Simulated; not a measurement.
A series of calculations on SiPH$_{7}$

## 1. Relaxation

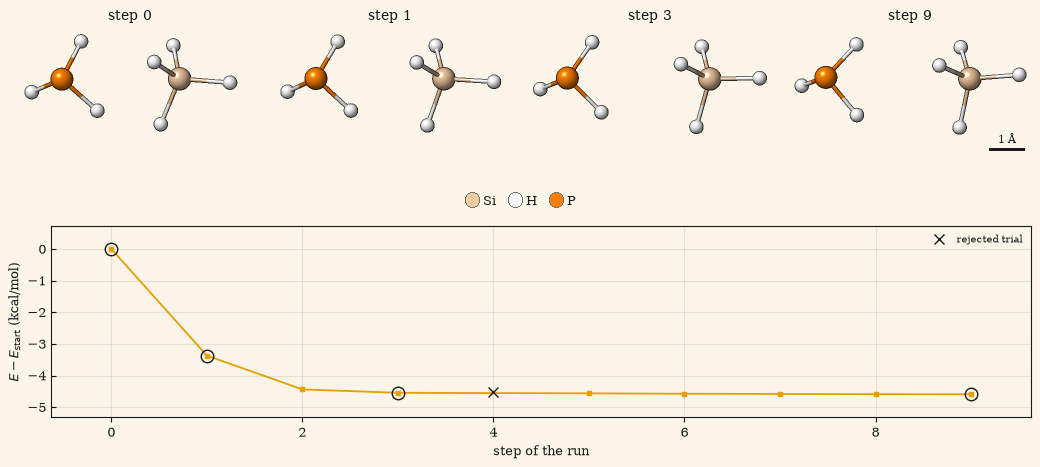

Frames of a relaxation of SiPH₇, marked on the history of the run. A ball-and-stick model, seen at a tilt.

The run was meant to prepare an end point of a later path (reaction) calculation, from a guessed geometry; whether the relaxed structure still is that end point isn't judged here.

Computed with an electronic-structure code, RKS PBE0-D4/6-31G*. (no spin polarisation; force threshold 0.03 eV/Å; at most 50 steps)

### Describe the path.

An H atom moves most after the best rigid fit: 0.62 Å. By element the largest moves are H 0.62 Å, P 0.47 Å, Si 0.29 Å. Some distances before and after: H–Si 1.470 → 1.488 Å. The energy falls by 4.59 kcal/mol in 8 accepted moves (9 points after the start). The largest force component goes from 0.49 to 0.017 eV/Å. The line search rejected the trial step at point 4 of the run, counted from 0. The forces were under the threshold at step 5 (counted from 0), but the run went on from there. From step 0 to 1: an H atom moves most (0.19 Å), energy −3.37 kcal/mol. From step 1 to 3: an H atom moves most (0.28 Å), energy −1.18 kcal/mol. From step 3 to 9: an H atom moves most (0.18 Å), energy −0.05 kcal/mol.

## 2. Relaxation

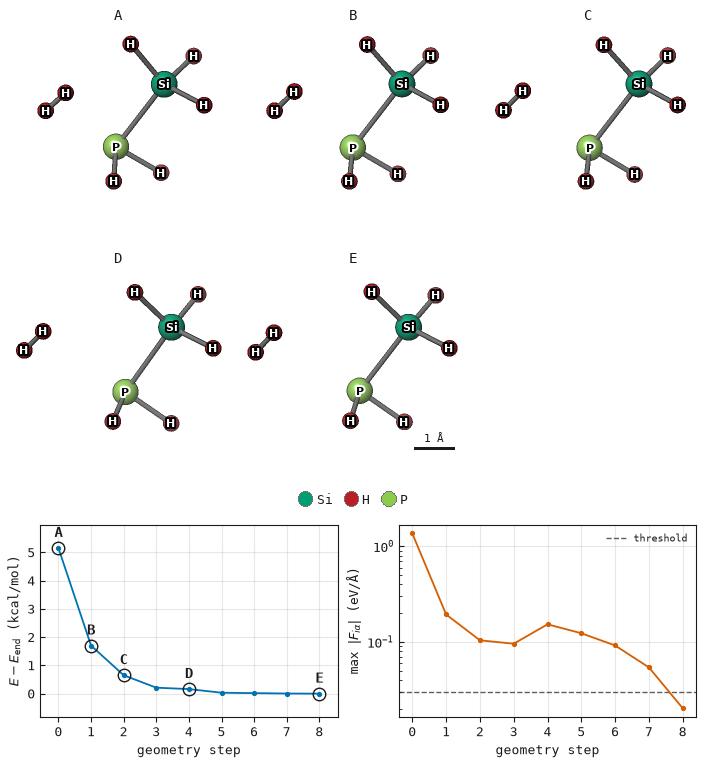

Frames of a relaxation of SiPH$_{7}$, marked on the history of the run. Style: ball-and-stick. Shown at a tilt.

The run was meant to prepare an end point of a later path (reaction) calculation, from a guessed geometry; whether the relaxed structure still is that end point isn't judged here.

Theory: RKS PBE0-D4/6-31G*. (no spin polarisation; force threshold 0.03 eV/Å; at most 50 steps)

Question: Describe the path.

Answer: The largest move after the best rigid fit is that of an H atom, 0.76 Å. Largest moves by element: H 0.76 Å, P 0.27 Å, Si 0.26 Å. Some distances before and after: P–Si 2.205 → 2.260 Å, H–H 0.708 → 0.743 Å, H–Si 1.497 → 1.489 Å. Bond angles that change, for instance: H–Si–P 112.3° → 108.4°. Over 8 geometry steps the energy falls by 5.16 kcal/mol. Largest force component: 1.4 eV/Å at the start, 0.02 eV/Å at the end. From step 0 to 1: an H atom moves most (0.19 Å), energy −3.45 kcal/mol. From step 1 to 2: an H atom moves most (0.19 Å), energy −1.05 kcal/mol. From step 2 to 4: an H atom moves most (0.30 Å), energy −0.49 kcal/mol. From step 4 to 8: an H atom moves most (0.11 Å), energy −0.16 kcal/mol.

```tsv
step	E − E(0), kcal/mol	largest force component, eV/Å
0	0.00	1.3606
1	-3.45	0.1941
2	-4.50	0.1043
3	-4.94	0.0960
4	-4.99	0.1531
5	-5.12	0.1235
6	-5.14	0.0920
7	-5.15	0.0543
8	-5.16	0.0204
```

## 3. Path

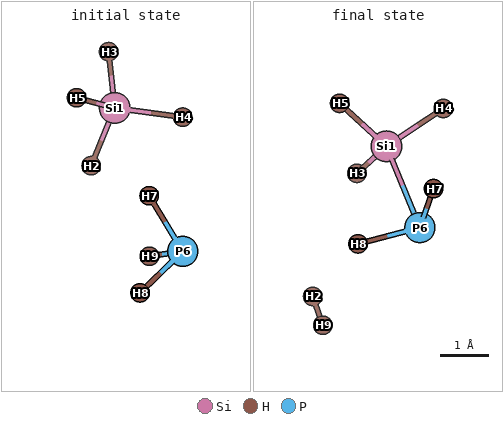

The two relaxed end points of a path for SiPH₇, made up at the start of SiH4 and PH₃. The picture is a ball-and-stick view, seen from a free direction.

Level of theory: RKS PBE0-D4/6-31G* in the program.

Set-up: 5 movable images; climbing image; force threshold 0.05 eV/Å; iteration limit 60.

Start:
```xyz
9

Si    0.5655   -0.0533   -0.2352
H     0.9008   -0.0640    1.2148
H     1.8013    0.1783   -1.0306
H    -0.4123    1.0351   -0.5062
H    -0.0340   -1.3619   -0.6130
P    -3.2052    0.2268    1.4720
H    -2.7988   -0.6634    0.4394
H    -3.7115   -0.8212    2.2893
H    -1.9302    0.2114    2.1029
```

End:
```xyz
9

Si   -0.5692   -0.1421   -0.5827
H     0.3466    0.1934    2.9648
H     0.6298    0.2099    0.2260
H    -0.6330    0.7645   -1.7624
H    -0.4267   -1.5468   -1.0606
P    -2.4100    0.2233    0.6760
H    -3.3026   -0.4140   -0.2313
H    -2.2443   -0.9416    1.4750
H    -0.2149    0.3413    3.4285
```

Predict the minimum-energy path and its barrier.

Answer. The barrier is about 3.05 eV in both directions, with image 3 at the top; the ends have the same energy. Breaking: P6–H9 (1.42 → 1.85 at the top → 3.52 Å), Si1–H2 (1.49 → 1.71 at the top → 3.68 Å). Forming: H2–H9 (2.98 → 1.04 at the top → 0.74 Å), Si1–P6 (4.15 → 2.60 at the top → 2.26 Å). The band converged in 26 iterations. The largest component of the band force went from 5.3 to 0.041 eV/Å. The climbing image converged on the top of the path. Its vibrational analysis gives one imaginary mode (1614i cm⁻¹), as a transition state must have.

Energies of the converged images:

```tsv
image	path (Å)	E (eV)
0	0.00	0.000
1	1.95	0.008
2	3.91	0.056
3	5.87	3.046
4	8.29	0.021
5	10.73	0.006
6	13.16	0.000
```

The geometry at the top of the path:

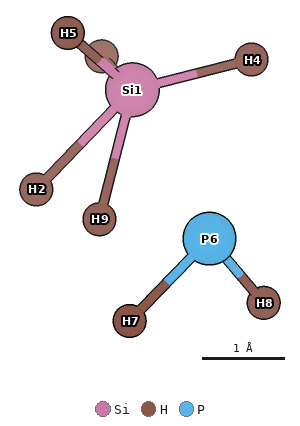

Limits of the set-up: the start holds two separate molecules, 3.0 Å apart at their closest, whose relative position is a soft coordinate.

Cost: 4.2 min on 1 thread of Arm Neoverse V1 (shared host), peak memory 0.11 GiB.
